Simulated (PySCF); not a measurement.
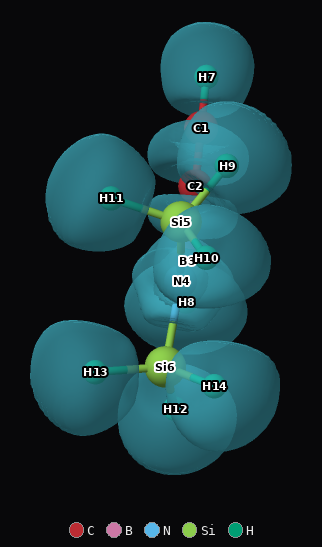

Figure 1: C2H8BNSi2 (SMILES C#CBN([SiH3])[SiH3]). Isosurface of the electron localisation function at 0.75 (cyan), seen at an oblique angle. Core shells and regions of very low density are left out.

Geometry: GFN2-xTB.

All numbers below come from CAM-B3LYP/def2-SVPD, SCF density, gas phase in PySCF 2.14.0.

Input file:

```
{"job": {"kind": "uv", "xc": "CAM-B3LYP", "basis": "def2-SVPD", "nstates": 8, "ntriplets": 3}, "charge": 0, "multiplicity": 1}
C      3.251067     0.185261     0.211282
C      2.149275    -0.297985     0.272307
B      0.791658    -0.969937     0.333285
N     -0.408303    -0.223349     0.366515
Si    -0.392398     1.535446     0.333215
Si    -1.973593    -1.016502     0.319166
H      4.212267     0.611715     0.161818
H      0.747578    -2.144508     0.344487
H      0.783456     2.015468     1.050797
H     -1.615485     1.982028     1.005818
H     -0.396581     1.968444    -1.067555
H     -1.779591    -2.450342     0.509408
H     -2.583266    -0.736666    -0.985399
H     -2.786765    -0.459546     1.402714
```

Launched as:

```sh
OMP_NUM_THREADS=1 python probes_run.py task.json out
```

> Describe the localisation domains.

At this value the surface marks out one region between bonded B–C atoms (shared pairs), one region between bonded C–C atoms (shared pairs), eight regions around hydrogen nuclei and one region on N in which the atom's valence shell and bonds are merged.

Values along some short contacts:
C–C (1.20 Å): the ELF peaks at about 0.85 between the atoms (a multiple bond). B–N (1.41 Å): the ELF peaks at about 0.90 between the atoms: a polar covalent bond.

Time and hardware: the TDDFT CAM-B3LYP/def2-SVPD run behind this (14 atoms in its input) took 69 s on one thread of Arm Neoverse N1, with a peak memory of 0.88 GiB. The host was shared, so the time is rough.
